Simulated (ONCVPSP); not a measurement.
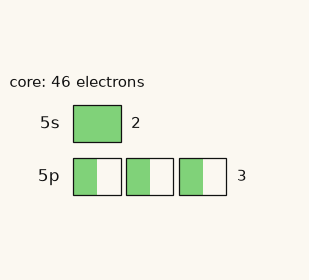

The valence shells of the reference configuration: a box for each of the 2l + 1 orbitals, shaded by the share of the shell that is filled, with the electron count at the right.

Run report: Xe, pseudopotential generation

System: xenon (Xe, Z = 54), core [Kr] 4d10, reference valence 5s2 5p3 (an ion of charge +3), valence charge 8.
Method: ONCV potential, LDA (Perdew-Wang 92), scalar-relativistic, made with ONCVPSP 4.0.1.

Input:
```
# ATOM AND REFERENCE CONFIGURATION
# atsym  z   nc   nv     iexc    psfile
  Xe 54.00    9    2  -001012      upf
#
#   n    l    f
    1    0    2.00
    2    0    2.00
    2    1    6.00
    3    0    2.00
    3    1    6.00
    3    2   10.00
    4    0    2.00
    4    1    6.00
    4    2   10.00
    5    0    2.00
    5    1    3.00
#
# PSEUDOPOTENTIAL AND OPTIMIZATION
# lmax
    2
#
#   l,   rc,      ep,       ncon, nbas, qcut
    0    1.65    0.00    5    9    3.50
    1    1.50    0.00    4    8    5.60
    2    1.35    0.03    4    8    6.70
#
# LOCAL POTENTIAL
# lloc, lpopt,  rc(5),   dvloc0
    4    5    1.00    0.00
#
# VANDERBILT-KLEINMAN-BYLANDER PROJECTORs
# l, nproj, debl
    0    2    3.80
    1    2    2.10
    2    2    1.40
#
# MODEL CORE CHARGE
# icmod, fcfact, rcfact
    0    0.00    0.00
#
# LOG DERIVATIVE ANALYSIS
# epsh1, epsh2, depsh
   -3.00    5.00    0.02
#
# OUTPUT GRID
# rlmax, drl
    6.00    0.01
#
# TEST CONFIGURATIONS
# ncnf
    4
# nvcnf
#   n    l    f
    2
    5    0    2.00
    5    1    6.00
#
    2
    5    0    2.00
    5    1    5.00
#
    2
    5    0    2.00
    5    1    4.00
#
    2
    5    0    2.00
    5    1    2.00
#
```

Run as:
```bash
oncvpsp.x < Xe.dat > Xe.out
```

The program's output (extracts):
```
ONCVPSP  (Optimized Norm-Conservinng Vanderbilt PSeudopotential)
scalar-relativistic version 4.0.1

#   n    l    f        energy (Ha)
    1    0    2.00    -1.2630861E+03
    2    0    2.00    -1.9767290E+02
    2    1    6.00    -1.7759622E+02
    3    0    2.00    -4.1409493E+01
    3    1    6.00    -3.4924581E+01
    3    2   10.00    -2.5280983E+01
    4    0    2.00    -8.4785737E+00
    4    1    6.00    -6.4201127E+00
    4    2   10.00    -3.4163506E+00
    5    0    2.00    -1.8585445E+00
    5    1    3.00    -1.3674403E+00

Reference configufation results
  iterations    21
  all-electron total energy (Ha)   -7.43891449D+03

Begin loop to  construct optimized pseudo wave functions
and semi-local pseudopoentials for all angular momenta

   Wellstate for l =  0  n =  8
     eigenvalue =   1.9415
     asymptotic potential =   2.4415
     half-point radius =  3.6837

Calculating optimized projector #   1

 for l=   0

    Fraction of norm inside rc  0.462997
    Optimizing pswf for qcut=   3.51 a_B^-1,  ecut=   6.16 Ha
    Residual kinetic energy error=  2.06D-02 Ha

    Energy error per electron        Cutoff
         Ha          eV             Ha
         0.01000     0.27211        7.39
         0.00100     0.02721       28.54
         0.00010     0.00272       57.97
         0.00001     0.00027       68.27

Calculating optimized projector #   2

 for l=   0

    Fraction of norm inside rc  0.035856
    Optimizing pswf for qcut=   3.51 a_B^-1,  ecut=   6.16 Ha
    Residual kinetic energy error=  5.88D-02 Ha

    Energy error per electron        Cutoff
         Ha          eV             Ha
         0.01000     0.27211       10.10
         0.00100     0.02721       59.34
         0.00010     0.00272      103.84
         0.00001     0.00027      115.60

   Wellstate for l =  1  n =  7
     eigenvalue =   0.7326
     asymptotic potential =   1.2326
     half-point radius =  3.5900

Calculating optimized projector #   1

 for l=   1

    Fraction of norm inside rc  0.209684
    Optimizing pswf for qcut=   5.59 a_B^-1,  ecut=  15.61 Ha
    Residual kinetic energy error=  4.34D-03 Ha

    Energy error per electron        Cutoff
         Ha          eV             Ha
         0.01000     0.27211        6.88
         0.00100     0.02721       73.68
         0.00010     0.00272       93.39
         0.00001     0.00027      132.81

Calculating optimized projector #   2

 for l=   1

    Fraction of norm inside rc  0.047720
    Optimizing pswf for qcut=   5.59 a_B^-1,  ecut=  15.61 Ha
    Residual kinetic energy error=  3.35D-03 Ha

    Energy error per electron        Cutoff
         Ha          eV             Ha
         0.01000     0.27211       11.78
         0.00100     0.02721       22.47
         0.00010     0.00272      111.08
         0.00001     0.00027      128.93

   Wellstate for l =  2  n =  6
     eigenvalue =   0.0300
     asymptotic potential =   0.5300
     half-point radius =  3.7349

   Wellstate for l =  2  n =  7
     eigenvalue =   1.4300
     asymptotic potential =   1.9300
     half-point radius =  3.5881

Calculating optimized projector #   1

 for l=   2

    Fraction of norm inside rc  0.029454
    Optimizing pswf for qcut=   6.69 a_B^-1,  ecut=  22.35 Ha

optimize: ERROR ps0norm > uunorm, code will stop
```

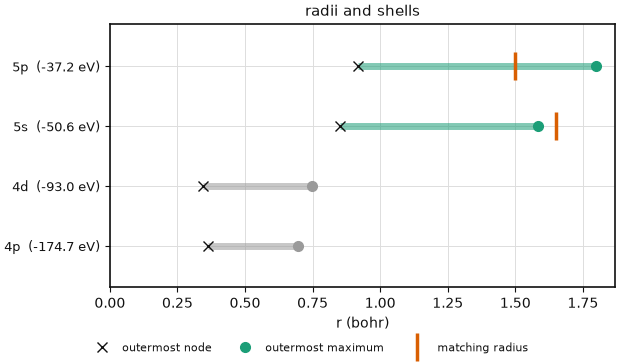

Outer shells of the all-electron reference atom: each bar runs from the outermost node (or the nucleus) to the outermost maximum of u(r); the tick is the radius chosen for the pseudo-wave. Shells without a tick have no pseudo-wave of their own. Levels, nodes and maxima are from ld1.x, scalar-relativistic.

- Radii against the shells: 5s: 1.65 bohr, outside the maximum; 5p: 1.50 bohr, between node and maximum.

Outcome:

| quantity | value |
| --- | --- |
| outcome | ended with an error |
| hardware | 1 CPU thread, shared host |
| wall time | 1.1 s |

Diagnosis:

The generator stopped with the message “optimize: ERROR ps0norm > uunorm, code will stop”. In words: the continuity conditions at rc already need more norm inside rc than the all-electron wave has, so norm conservation cannot be met. It was at work on the d channel when it stopped.
